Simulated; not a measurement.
## Band gap of PtSe2/PtSe2 (aligned bilayer) from density functionals to GW

Which level of theory is worth its cost for the gap of PtSe2/PtSe2 (aligned bilayer)?

Calculated with an electronic-structure code; density functionals, hybrids and G0W0, plane waves, PAW.

**1. Starting point**

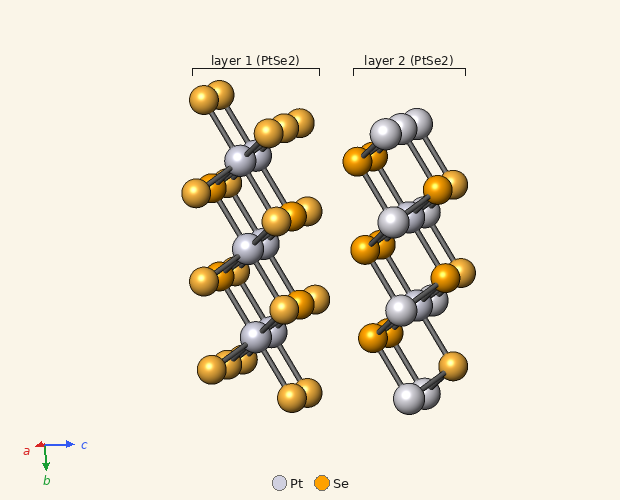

Start, viewed from the side, with the c axis across the page; platinum light grey, selenium orange. 1×2×1 cells are drawn. Some periodic images of atoms are drawn too.

The cell holds 6 atoms: 2 Pt and 4 Se. Cell: a = 3.740 Å, b = 3.740 Å, c = 39.500 Å, α = 90.0°, β = 90.0°, γ = 120.0°. It derives from Pt1Se2. Regions: layer 1 (PtSe2), 3 atoms (1 Pt and 2 Se); layer 2 (PtSe2), 3 atoms (1 Pt and 2 Se). Vacuum lies along c.

The structure was relaxed with PBE-D3(BJ) (ions only). At the settings of the band run the largest force is still 0.10 eV/Å. The runs that relaxed it are not among those shown. Spin-orbit coupling is left out unless a step names it. The Coulomb interaction is cut off across the vacuum.

**2. PBE on the 6×6×1 mesh**

Levels along a band path, at the cheap level, show where the edges lie and whether the meshes to come will hold them.

This step: DFT, PBE, plane waves, PAW; PAW set soft_1.

File input.yaml:

```yaml
crystal:
  lattice:
    - [3.74, 0.0, 0.0]
    - [-1.87, 3.2389350102, 0.0]
    - [0.0, 0.0, 39.5]
  atoms:
    - { symbol: Pt, position: [0.0, 0.0, 0.4300956978] }
    - { symbol: Se, position: [0.3333333333, 0.6666666667, 0.4630343396] }
    - { symbol: Se, position: [0.6666666667, 0.3333333333, 0.3969395353] }
    - { symbol: Pt, position: [0.3333333333, 0.6666666667, 0.5699043022] }
    - { symbol: Se, position: [0.6666666667, 0.3333333333, 0.6030604647] }
    - { symbol: Se, position: [0.0, 0.0, 0.5369656604] }
  periodic: [true, true, false]
kpoints:
  mp_grid: { grid: [6, 6, 1] }
  band_path:
    path:
      - [0, 0, 0]
      - [0.5, 0, 0]
      - [0.3333333333333, 0.3333333333333, 0]
      - [0, 0, 0]
    npoints: 10
hamiltonian:
  xc: pbe
  pseudopotentials: { kind: paw, paw: { folder: soft_1 } }
scf:
  occupations: { method: fermi_dirac, width: 0.02 }
  n_extra_bands: 6
output:
  eigenvalues: true
  forces: true
  stress: true
```

Command:

```
$ dft run input.yaml --threads 32 --pin off --max-ram 82944MiB --backend cuda --events-out ev --progress --plain --runs-dir out --devices 1 --max-vram 78GiB
```

Numbers of over 12 decimals in the logs are rounded to 6 here.

The log of the run:

```text
scf.n_extra_bands = 6 over 50 filled bands (N_el = 100.0): the run solves 56 bands
GPUs: using 1 of 1 available (devices: 1).
Engine: dft, aarch64-unknown-linux-gnu
Pseudopotentials: kind: paw
Pseudopotential: Pt, paw, valence charge 18, recommended cutoff 420 eV (normal), soft_1/Pt.paw
Pseudopotential: Se, paw, valence charge 16, recommended cutoff 420 eV (normal), soft_1/Se.paw
Functional definition: PBE
  parameter kappa = 0.804
  parameter beta = 0.066725
  exchange = pbe_x(kappa = kappa, mu = beta*pi^2/3)
  correlation = pbe_c(beta = beta)
device memory: the entry about to start is reckoned to put 12.8 GiB on a device that reports 166.1 GiB free (of which the cap on the GPU budget leaves the run 78.0 GiB)
GPU FFT provider: cuFFT
GPU libraries: cuBLAS 13.8.1, cuFFT 12.4.0, cuSOLVER 12.3.2
GPU matrix products: emulated (plane waves: as basis.precision tells), large ones in fixed point in workspaces of 1.00 GiB
Crystal: 6 atoms, lattice volume = 478.488 Å³
Basis set: ecut = 420 eV, 9409 PW (Γ), exchange–correlation on 50×50×540 points (8 copies of the dense FFT grid, shifted against one another)
Bands: 56, of which v1, the nominal top of the filled ones, is band 50 counted from 1 (49 counted from 0)
Symmetry: 12 space group operations
Space group: P-3m1 (ITA 164), of the structure as read, at distance tolerance 7.8e-5 Å
k-points: 7 of 36
Non-local potential: Pt, projectors of the file, l = 0: 3, l = 1: 2, l = 2: 2, l = 3: 1
Non-local potential: Se, projectors of the file, l = 0: 2, l = 1: 2, l = 2: 3, l = 3: 1
PAW form: soft (Blöchl's): semilocal exchange-correlation on the pseudo side does not see the compensation charge
PAW one-centre angular grid: Pt, 590 points (default); XC on 64 Gauss nodes
PAW one-centre angular grid: Se, 590 points (default); XC on 64 Gauss nodes
Initial density: superposition of atomic densities (neutral atoms: chi_scale 0, normalization atom)
Initial wavefunctions: pseudopotential atomic-orbital guess
GPU buffer pool allocated for 168750 grid points (all kernels)
GPU transforms: local potential and band sums: pruned to the plane-wave sphere, on 25×25×270
Functional: x = pbe(κ = 0.804, μ = 0.219515), c = pbe(β = 0.066725)
SCF iter   1: F=—  HF=-46929.683172 eV  |F-HF|=—  |Δ(HF+E_count)|=         —  Δρ=4.11e-2  dr2=8.93e0  ethr=3.10e-3  ⟨swp⟩=12.6  Hψ=2057  notcnv=0
preconditioner: auto → Resta (q_TF=auto, 2.102 Å⁻¹)  ε∞=3.0  [insulator: Δε(μ)=1.261 eV  Ē_g=7.975 eV  σ=0.020 eV  W_gap=1.00  n_scr=92 (ndim 8)  ℏωp=11.3 eV  f_vac=0.707  D(μ)=0.00/eV (n_scr^D=0)  ε∞_Penn≈3.0  vacuum switching on, ρ_ref=4.6e-3 e/Å³]
SCF iter   2: F=—  HF=-46928.742171 eV  |F-HF|=—  |Δ(HF+E_count)|=   9.41e-1  Δρ=2.01e-2  dr2=3.56e0  ethr=3.10e-3  ⟨swp⟩=4.0  Hψ=1012  notcnv=0  defer=14
SCF iter   3: F=—  HF=-46928.107573 eV  |F-HF|=—  |Δ(HF+E_count)|=   6.35e-1  Δρ=9.07e-3  dr2=1.74e-1  ethr=3.10e-3  ⟨swp⟩=3.1  Hψ=737  notcnv=0  defer=9
SCF iter   4: F=—  HF=-46928.098474 eV  |F-HF|=—  |Δ(HF+E_count)|=   9.10e-3  Δρ=2.30e-3  dr2=2.41e-1  ethr=1.74e-4  ⟨swp⟩=4.3  Hψ=746  notcnv=0  defer=8
SCF iter   5: F=—  HF=-46928.080897 eV  |F-HF|=—  |Δ(HF+E_count)|=   1.76e-2  Δρ=7.01e-4  dr2=1.54e-2  ethr=1.74e-4  ⟨swp⟩=3.1  Hψ=677  notcnv=0  defer=10
SCF iter   6: F=—  HF=-46928.079506 eV  |F-HF|=—  |Δ(HF+E_count)|=   1.39e-3  Δρ=2.55e-4  dr2=3.01e-4  ethr=1.54e-5  ⟨swp⟩=2.9  Hψ=645  notcnv=0  defer=10
SCF iter   7: F=—  HF=-46928.079406 eV  |F-HF|=—  |Δ(HF+E_count)|=   1.00e-4  Δρ=7.91e-5  dr2=1.78e-4  ethr=3.01e-7  ⟨swp⟩=4.9  Hψ=975  notcnv=0  defer=10
SCF iter   8: F=—  HF=-46928.079549 eV  |F-HF|=—  |Δ(HF+E_count)|=   1.42e-4  Δρ=3.60e-5  dr2=3.11e-5  ethr=1.78e-7  ⟨swp⟩=2.3  Hψ=523  notcnv=0  defer=10
SCF iter   9: F=—  HF=-46928.079859 eV  |F-HF|=—  |Δ(HF+E_count)|=   3.10e-4  Δρ=8.09e-6  dr2=1.99e-6  ethr=3.11e-8  ⟨swp⟩=3.0  Hψ=705  notcnv=0  defer=10
SCF iter  10: F=—  HF=-46928.079859 eV  |F-HF|=—  |Δ(HF+E_count)|=   6.36e-8  Δρ=3.51e-6  dr2=5.52e-7  ethr=1.99e-9  ⟨swp⟩=2.7  Hψ=712  notcnv=0  defer=10
SCF iter  11: F=-46928.079859 eV  HF=-46928.079859 eV  |F-HF|=1.69e-8  |Δ(HF+E_count)|=   2.79e-8  Δρ=9.17e-7  dr2=2.42e-8  ethr=1.00e-10  ⟨swp⟩=16.3  Hψ=2259  notcnv=0
SCF 1 converged in 11 iterations: F = -46928.079859 eV  dr2 = 2.42e-8
[...]
device memory: the entry about to start is reckoned to put 6.4 GiB on a device that reports 182.4 GiB free (of which the cap on the GPU budget leaves the run 78.0 GiB)
NSCF: frozen V_eff on 31 k-points, pencils in batches of 32, up to order 248
SCF converged after 11 iterations
Free energy (F): -46928.079859 eV
Harris-Foulkes:  -46928.079859 eV  (|F-HF|=1.69e-8)
Internal energy: -46928.079859 eV  (E = F + TS)
E sigma→0 (E₀):  -46928.079859 eV
Fermi energy:    -4.754506 eV
--- Per-component energies (eV) ---
  E_band       = -3697.103287
  E_kinetic    = 1632.645744
  E_local      = -496134.350645  (includes V_loc(G=0)·N_el)
  E_nonlocal   = -1008.859447
  E_hartree    = 247053.436570
  E_xc         = -804.279627
  E_vxc        = -903.229568  (∫ρ·V_xc dr)
  E_paw        = -27488.958528  (= ΣΔE_a)
  E_vpaw       = -1390.127604  (= ΣTr[D̂ρ^β])
  E_aug_tail   = 0.000736  (compensation charges beyond the density's cutoff)
  E_ewald      = 229822.285338
  E_smearing   = -0.000000  (= −TS)
  E_closure    = -0.000000  (closes the sum)
  Σ components = -46928.079859   (vs F -46928.079859, Δ=0.00e0)
--- Forces (eV/Å), atoms counted from 1 ---
  atom   1  Pt    -0.00000000    -0.00000000    -0.08447922
  atom   2  Se    -0.00000000    -0.00000000    -0.04788098
  atom   3  Se    -0.00000000     0.00000000    -0.09640960
  atom   4  Pt     0.00000000     0.00000000     0.08447922
  atom   5  Se     0.00000000    -0.00000000     0.09640960
  atom   6  Se     0.00000000     0.00000000     0.04788098
  max |Σ_I F_I| component: 3.47e-17 eV/Å
--- 2D stress c σ (N/m, compression-positive) ---
        1.409507      -0.000000       0.000000
        0.000000       1.409507       0.000000
        0.000000       0.000000       0.000000
  P = ½ c Tr σ = 1.4095 N/m
--- Band table (eV; the first three rows and the last of 7) ---
  k-point 0: bands = [... 46 lower, -5.8351, -5.6923, -5.6923, -5.4865, -2.8479, -2.8479, -2.7215, -2.7215, ... 2 higher]
  k-point 1: bands = [... 46 lower, -5.9167, -5.8768, -5.7514, -5.2336, -4.1251, -3.8310, -3.1991, -2.9891, ... 2 higher]
  k-point 2: bands = [... 46 lower, -6.6732, -6.5181, -6.4630, -6.0715, -4.2027, -3.5031, -3.2926, -2.9841, ... 2 higher]
  k-point 6: bands = [... 46 lower, -6.7430, -6.6489, -6.6376, -6.6376, -4.2961, -3.9353, -3.9353, -3.5709, ... 2 higher]
```

The job ended after 1.7 s (1 × NVIDIA GB200 (shared by 2 runs) with 32 threads of Arm Neoverse V2, shared host; peak memory 1.1 GiB; 4.7 s of CPU time).

This step gave:

```
filled bands                    : 50
gap                             : 0.6317 eV
valence top at                  : k = (0.067, 0.067, 0.000)
conduction bottom at            : k = (0.250, 0.000, 0.000)
least direct gap                : 1.071 eV
cell height                     : 39.5 Å
thickness between outer atoms   : 8.142 Å
ionisation potential (top face) : 5.145 eV
electron affinity (top face)    : 4.513 eV
```

The gap is indirect, with the least direct gap 0.44 eV higher.

**3. PBE+SOC on the 6×6×1 mesh**

Spin-orbit coupling can split or shift the edges; a non-collinear run measures by how much.

This step: DFT, PBE with spin-orbit coupling, plane waves, PAW; PAW set soft_1.

input.yaml, the sections that differ from step 2:

```yaml
kpoints:
  mp_grid: { grid: [6, 6, 1] }
  band_path:
    path:
      - [0.0, 0.0, 0.0]
      - [0.5, 0.0, 0.0]
      - [0.3333333333, 0.3333333333, 0.0]
      - [0.0666666667, 0.0666666667, 0.0]
      - [0.25, 0.0, 0.0]
      - [0.2, 0.0, 0.0]
    npoints: 1
hamiltonian:
  xc: pbe
  pseudopotentials: { kind: paw_fr, paw: { folder: soft_1 } }
scf:
  occupations: { method: fermi_dirac, width: 0.02 }
  n_extra_bands: 12
magnetization:
  noncollinear: true
  spin_orbit: true
# crystal, output: as in step 2
```

The log of the run:

```text
[...]
GPUs: using 1 of 1 available (devices: 1).
[...]
non-collinear run that drives no moment, with spin-orbit: no starting moment large enough to seed its density (crystal.atoms[].spin), no starting occupations that ask for one, no magnetisation constraint and no magnetic field, so the semilocal B_xc is pinned to zero
[...]
Crystal: 6 atoms, lattice volume = 478.488 Å³
Basis set: ecut = 420 eV, 9409 PW (Γ), exchange–correlation on 50×50×540 points (8 copies of the dense FFT grid, shifted against one another)
Bands: 112, of which v1, the nominal top of the filled ones, is band 100 counted from 1 (99 counted from 0)
Symmetry: 12 space group operations + 12 with time reversal
[...]
k-points: 7 of 36
Projection manifold: j_resolved (fully-relativistic pseudo-atomic orbitals)
[...]
SCF iter   1: F=—  HF=-46999.911752 eV  |F-HF|=—  |Δ(HF+E_count)|=         —  Δρ=4.28e-2  dr2=1.02e1  dr2_m=0.00e0 (ungated)  ethr=3.10e-3  |M|=0.00e0 ∫|m|=0.00e0 μB  |m|>n=0.0e0 m-floor=0.0e0 τ_xc=0.0e0  β_m=0.30  ⟨swp⟩=15.3  Hψ=2600  notcnv=0
[...]
spin=Noncollinear: Resta preconditioning applied to the charge; magnetization (m_x, m_y, m_z) channels mix plain (no charge-response kernel on spin).
SCF iter   2: F=—  HF=-46998.132379 eV  |F-HF|=—  |Δ(HF+E_count)|=    1.78e0  Δρ=1.52e-2  dr2=4.93e-1  dr2_m=0.00e0 (ungated)  ethr=3.10e-3  |M|=0.00e0 ∫|m|=0.00e0 μB  |m|>n=0.0e0 m-floor=0.0e0 τ_xc=0.0e0  β_m=0.31  ⟨swp⟩=3.4  Hψ=969  notcnv=0  defer=28
[...]
SCF iter   6: F=—  HF=-46998.056599 eV  |F-HF|=—  |Δ(HF+E_count)|=   2.47e-4  Δρ=2.70e-4  dr2=6.03e-4  dr2_m=0.00e0 (ungated)  ethr=9.19e-6  |M|=0.00e0 ∫|m|=0.00e0 μB  |m|>n=0.0e0 m-floor=0.0e0 τ_xc=0.0e0  β_m=0.64  ⟨swp⟩=3.0  Hψ=646  notcnv=0  defer=28
[...]
SCF 1 converged in 10 iterations: F = -46998.055495 eV  dr2 = 2.31e-8
[...]
SCF converged after 10 iterations
[...]
--- Band table (eV; the first three rows and the last of 7) ---
[...]
```

Wall time 2.3 s (1 × NVIDIA GB200 (shared by 2 runs) with 32 threads); peak memory 1.3 GiB.

This step gave:

- gap: 0.6184 eV
- valence top at: k = (0.067, 0.067, 0.000)
- conduction bottom at: k = (0.250, 0.000, 0.000)
- least direct gap: 1.012 eV
- cell height: 39.5 Å
- thickness between outer atoms: 8.142 Å
- ionisation potential (top face): 5.103 eV
- electron affinity (top face): 4.485 eV

The gap stands −0.01 eV against PBE.

**4. HSE06 on the 6×6×1 mesh**

HSE06 mixes in a quarter of exact exchange at short range. Exchange couples all pairs of k points, which makes a full band path dear, so levels are read on the mesh and at chosen points.

This step: DFT, HSE06, plane waves, PAW; PAW set soft_1.

Edit input.yaml of step 3 so:

```diff
@@ -25,13 +25,8 @@
 hamiltonian:
-  xc: pbe
-  pseudopotentials: { kind: paw_fr, paw: { folder: soft_1 } }
+  xc: hse06
+  pseudopotentials: { kind: paw, paw: { folder: soft_1 } }
 scf:
-  occupations: { method: fermi_dirac, width: 0.02 }
-  n_extra_bands: 12
-magnetization:
-  noncollinear: true
-  spin_orbit: true
+  occupations: { method: fixed }
+  n_extra_bands: 6
 output:
   eigenvalues: true
-  forces: true
-  stress: true
```

The log of the run:

```text
[...]
GPUs: using 1 of 1 available (devices: 1).
[...]
davidson cushion auto → on  (no smearing: the cushion is to keep the highest requested band from converging to the state above it; pin scf.eigensolver.cushion to override)
[...]
Crystal: 6 atoms, lattice volume = 478.488 Å³
Basis set: ecut = 420 eV, 9409 PW (Γ)
Bands: 56, of which v1, the nominal top of the filled ones, is band 50 counted from 1 (49 counted from 0)
[...]
k-point 0: bands = [... 46 lower, -6.3081, -6.1503, -6.1503, -5.8700, -2.6759, -2.6759, -2.5372, -2.5372, ... 2 higher]
  k-point 1: bands = [... 46 lower, -6.4899, -6.4631, -6.3065, -5.6984, -4.0425, -3.7355, -3.0238, -2.7907, ... 2 higher]
  k-point 2: bands = [... 46 lower, -7.4052, -7.2254, -7.1382, -6.6778, -4.0994, -3.3517, -3.1105, -2.7643, ... 2 higher]
  k-point 6: bands = [... 46 lower, -7.7050, -7.5955, -7.5489, -7.5489, -4.1836, -3.7762, -3.7762, -3.3679, ... 2 higher]
  the weakly bound empty levels are not read free of the cell's end (exact_exchange)
[key lines of the parts left out:]
Free energy (F): -46938.355120 eV
Fermi energy:    -5.698448 eV
```

Elapsed: 15 s, on 1 × NVIDIA GB200 (shared by 2 runs) with 32 threads; peak memory 2.6 GiB; 79 s of CPU time.

This step gave:

```yaml
gap: 1.145 eV
valence_top_at: k = (0.067, 0.067, 0.000)
conduction_bottom_at: k = (0.250, 0.000, 0.000)
least_direct_gap: 1.626 eV
ionisation_potential_top_face: 5.582 eV
electron_affinity_top_face: 4.436 eV
```

The gap stands +0.51 eV against PBE.

(Part 1 of 2 ends here.)

[Paths, hosts, dates, memory and timing lines, banners, echoed tables and standing remarks are left out of the program output.]

[Logs are printed without paths, hosts, clocks, repeated set-up lines and the standing remarks that a program may print on its own settings, such as how far it seeks lower states.]

[Runs of the session that timed out or met a known fault of the program may be left out.]

[Cells called generated may have been cut or substituted from an entry of the Crystallography Open Database or the Materials Project.]

[Hosts, paths, dates, database ids (printed as entryN), source tags and the programs' standing remarks are cut or masked in the printed files.]
